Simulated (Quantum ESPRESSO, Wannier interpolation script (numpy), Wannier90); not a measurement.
# 1T MoClI monolayer: anomalous Hall and Nernst conductivities from Wannier functions, part 2 of 3

Wanted: a Wannier model of 1T MoClI monolayer with spin–orbit coupling, checked against the run, and its Hall response.

Quantum ESPRESSO and Wannier90; PBE with U = 1 eV on Mo, plane waves, spinors with spin–orbit coupling; Wannier interpolation.

So far. Step 3 (Relaxation): Over 13 geometries the lattice constant goes from 3.765 to 3.811 Å and the thickness between the outer atoms from 3.11 to 3.05 Å; the total force ends at 0.0085 eV/Å. Step 4 (Self-consistent run): The run ends ferromagnetic, in the typed pattern.

### Step 8. Wannier90

Level of this step: PBE+U plane-wave DFT on spinors with spin-orbit coupling, PseudoDojo norm-conserving fully relativistic potentials; Wannier functions (Wannier90).

The subspace is chosen for smoothness across the zone with the frozen states kept; with no localisation steps the functions are the projections of the trial orbitals on that subspace.

w.win

```
num_wann = 28
num_bands = 94
exclude_bands = 1-8
dis_win_max = 18.13
dis_froz_max = 3.43
dis_num_iter = 100
dis_conv_tol = 1e-7
dis_mix_ratio = 0.8
num_iter = 0
conv_tol = 1e-6
conv_window = 4
num_print_cycles = 50
guiding_centres = true
spinors = true
spn_formatted = true
write_u_matrices = true
begin projections
f=-0.000000,-0.000000,0.507214:s;d
f=0.333333,0.666667,0.590888:s;p
f=0.666667,0.333333,0.401898:s;p
end projections
begin unit_cell_cart
ang
 3.81071414 0.00000000 0.00000000
 -1.90535707 3.30017525 0.00000000
 0.00000000 0.00000000 16.13000000
end unit_cell_cart
begin atoms_frac
Mo -0.00000000 -0.00000000 0.50721366
Cl 0.33333333 0.66666667 0.59088819
I 0.66666667 0.33333333 0.40189815
end atoms_frac
mp_grid = 4 4 1
begin kpoints
 0.0000000000 0.0000000000 0.0000000000
 0.0000000000 0.2500000000 0.0000000000
 0.0000000000 0.5000000000 0.0000000000
 ... (the rest of the uniform mesh)
end kpoints
```

Launch:

```bash
> OMP_NUM_THREADS=1 mpirun -n 4 wannier90.x w > wannier90.out
```

The program printed:

```text
[excerpt: banners, tables of k-points and intermediate centres left out]
                                    SYSTEM
                                    ------
                              Lattice Vectors (Ang)
                    a_1     3.810714   0.000000   0.000000
                    a_2    -1.905357   3.300175   0.000000
                    a_3     0.000000   0.000000  16.130000
                   Unit Cell Volume:     202.85128  (Ang^3)
                        Reciprocal-Space Vectors (Ang^-1)
                    b_1     1.648821   0.951947  -0.000000
                    b_2     0.000000   1.903894   0.000000
                    b_3     0.000000  -0.000000   0.389534
 *----------------------------------------------------------------------------*
 |   Site       Fractional Coordinate          Cartesian Coordinate (Ang)     |
 +----------------------------------------------------------------------------+
 | mo   1   0.00000   0.00000   0.50721   |    0.00000   0.00000   8.18136    |
 | cl   1   0.33333   0.66667   0.59089   |   -0.00000   2.20012   9.53103    |
 | i    1   0.66667   0.33333   0.40190   |    1.90536   1.10006   6.48262    |
 *----------------------------------------------------------------------------*
                                ------------
[... cut ...]
  WF centre and spread   10  ( -0.000000, -0.007122,  8.150249 )     1.61623598
  WF centre and spread   11  (  0.000000,  0.015684,  8.159007 )     1.41954766
  WF centre and spread   12  (  0.000000,  0.007129,  8.150250 )     1.61623027
  WF centre and spread   13  ( -0.000017,  2.200127,  9.518742 )     0.88029332
  WF centre and spread   14  ( -0.000017,  2.200127,  9.515413 )     0.89563415
  WF centre and spread   15  ( -0.000000,  2.200117,  9.506601 )     1.37293123
  WF centre and spread   16  ( -0.000000,  2.200117,  9.517956 )     1.28442918
  WF centre and spread   17  (  0.000017,  2.233607,  9.475814 )     1.44003371
  WF centre and spread   18  (  0.000017,  2.233084,  9.478809 )     1.41061723
  WF centre and spread   19  ( -0.000000,  2.165376,  9.475813 )     1.44006269
  WF centre and spread   20  ( -0.000001,  2.166018,  9.478809 )     1.41063922
  WF centre and spread   21  (  1.905374,  1.100048,  6.489078 )     1.28850810
  WF centre and spread   22  (  1.905374,  1.100048,  6.484852 )     1.20921566
  WF centre and spread   23  (  1.905358,  1.100058,  6.478746 )     2.25322247
  WF centre and spread   24  (  1.905358,  1.100058,  6.530477 )     2.06881602
  WF centre and spread   25  (  1.905341,  1.191936,  6.420237 )     1.86319024
  WF centre and spread   26  (  1.905344,  1.210158,  6.437086 )     1.83652451
  WF centre and spread   27  (  1.905359,  1.004056,  6.420240 )     1.86335029
  WF centre and spread   28  (  1.905359,  0.985334,  6.437086 )     1.83673147
  Sum of centres and spreads ( 15.242847, 26.389696,223.358742 )    45.35389832
         Spreads (Ang^2)       Omega I      =    33.759101009
        ================       Omega D      =     0.124237883
                               Omega OD     =    11.470559443
    Final Spread (Ang^2)       Omega Total  =    45.353898335
 Writing checkpoint file w.chk... done
 *---------------------------------------------------------------------------*
 |                               PLOTTING                                    |
 *---------------------------------------------------------------------------*
 *===========================================================================*
 *===========================================================================*
 All done: wannier90 exiting
```

Wannier90's subspace iteration was stopped at its cap, which is common practice; the check of the interpolation is the first test of the model.

This step gave:

```yaml
gauge_invariant_spread: 33.76 Å²
diagonal_spread: 0.1242 Å²
off_diagonal_spread: 11.47 Å²
total_spread: 45.35 Å²
```

### Step 9. Check of the interpolation

Before any sum the model is held against the path.

w.win

```
(the same file with)
geninterp = true
```

Launch:

```bash
> OMP_NUM_THREADS=1 postw90.x w > geninterp.out
```

The program printed:

```text
[excerpt: banners, tables of k-points and intermediate centres left out]
                                    SYSTEM
                                    ------
                              Lattice Vectors (Ang)
                    a_1     3.810714   0.000000   0.000000
                    a_2    -1.905357   3.300175   0.000000
                    a_3     0.000000   0.000000  16.130000
                   Unit Cell Volume:     202.85128  (Ang^3)
                        Reciprocal-Space Vectors (Ang^-1)
                    b_1     1.648821   0.951947  -0.000000
                    b_2     0.000000   1.903894   0.000000
                    b_3     0.000000  -0.000000   0.389534
 *----------------------------------------------------------------------------*
 |   Site       Fractional Coordinate          Cartesian Coordinate (Ang)     |
 +----------------------------------------------------------------------------+
 | mo   1   0.00000   0.00000   0.50721   |    0.00000   0.00000   8.18136    |
 | cl   1   0.33333   0.66667   0.59089   |   -0.00000   2.20012   9.53103    |
 | i    1   0.66667   0.33333   0.40190   |    1.90536   1.10006   6.48262    |
 *----------------------------------------------------------------------------*
 *-------------------------------- POSTW90 -----------------------------------*
 |  Number of Wannier Functions               :                28             |
 |  Number of electrons per state             :                 1             |
 |  Scissor shift applied to conduction bands :             0.000             |
 |  Number of valence bands                   :       not defined             |
 |  Fermi energy (eV)                         :             0.000             |
 |  Output verbosity (1=low, 5=high)          :                 1             |
[... cut ...]
 *----------------------------------------------------------------------------*
 *----------------------------------------------------------------------------*
 *------------------------Generic Band Interpolation--------------------------*
 |  Compute Properties at given k-points      :                 T             |
 |  Calculate band gradients                  :                 F             |
 |  Write data into a single file             :                 T             |
 *----------------------------------------------------------------------------*
 *---------------------------------- K-MESH ----------------------------------*
 +----------------------------------------------------------------------------+
 |                    Distance to Nearest-Neighbour Shells                    |
 |                    ------------------------------------                    |
 |          Shell             Distance (Ang^-1)          Multiplicity         |
 |          -----             -----------------          ------------         |
 +----------------------------------------------------------------------------+
 | The b-vectors are chosen automatically                                     |
 | The following shells are used:                       1,  2                 |
 +----------------------------------------------------------------------------+
 |                        Shell   # Nearest-Neighbours                        |
 |                        -----   --------------------                        |
 |                          1               2                                 |
 |                          2               6                                 |
 +----------------------------------------------------------------------------+
 | Completeness relation is fully satisfied [Eq. (B1), PRB 56, 12847 (1997)]  |
 +----------------------------------------------------------------------------+
 |                  b_k Vectors (Ang^-1) and Weights (Ang^2)                  |
 |                  ----------------------------------------                  |
 |            No.         b_k(x)      b_k(y)      b_k(z)        w_b           |
 |            ---        --------------------------------     --------        |
 +----------------------------------------------------------------------------+
 |                           b_k Directions (Ang^-1)                          |
 |                           -----------------------                          |
 |            No.           x           y           z                         |
 |            ---        --------------------------------                     |
 +----------------------------------------------------------------------------+
 Reading restart information from file w.chk :
 written on   at 23:32:56 ... done
 *---------------------------------------------------------------------------*
 |                      Generic Band Interpolation routines                  |
 *---------------------------------------------------------------------------*
 |                                All done.                                  |
 *---------------------------------------------------------------------------*
 *===========================================================================*
 *===========================================================================*
 All done: postw90 exiting
```

Wannier model against the run's bands. Electronic bands along the path, in eV, zero at the Fermi level; # counts the bands kept:

```tsv
point	#11	#12	#13	#14	#15	#16	#17	#18
Γ	-2.08	-2.04	-1.72	-0.43	-0.34	0.24	1.06	1.29
M	-2.49	-1.25	-1.09	-0.86	0.95	1.20	1.32	1.66
K	-1.79	-1.38	-1.18	0.33	0.57	0.65	0.75	1.47
Γ	-2.08	-2.04	-1.72	-0.43	-0.34	0.24	1.06	1.29
```

The same for DFT:

```tsv
point	#11	#12	#13	#14	#15	#16	#17	#18
Γ	-2.08	-2.04	-1.72	-0.43	-0.34	0.24	1.06	1.29
M	-2.49	-1.25	-1.09	-0.86	0.95	1.20	1.32	1.66
K	-1.74	-1.36	-1.14	0.32	0.57	0.67	0.78	1.45
Γ	-2.08	-2.04	-1.72	-0.43	-0.34	0.24	1.06	1.29
```

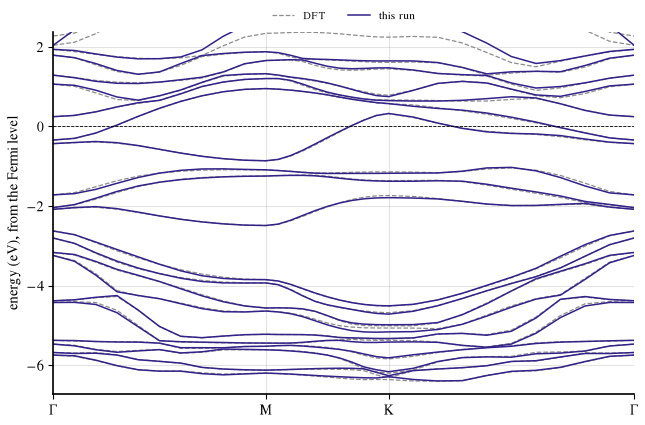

Electronic bands along the path; dashed: DFT.

Read from the output:

```
miss along the path near the Fermi energy, r.m.s.  : 0.0207 eV
miss along the path near the Fermi energy, largest : 0.0838 eV
```

(Continued in part 3 of 3.)

[Logs and program files are shortened in this print: banners, set-up blocks, solver, clock and traceback lines can be left out without a mark of their own.]

[Logs are printed without paths, hosts, clocks, repeated set-up lines and the standing remarks that a program may print on its own settings, such as how far it seeks lower states.]

[Hosts, paths, dates, database ids (printed as entryN), source tags and the programs' standing remarks are cut or masked in the printed files.]

[Where a cell is said to come from a database of computed structures, the database is the Materials Project.]

[Lattice constants of own cells that a recipe calls measured were typed without a cited source.]

[This study's Quantum ESPRESSO runs used version 7.5.]
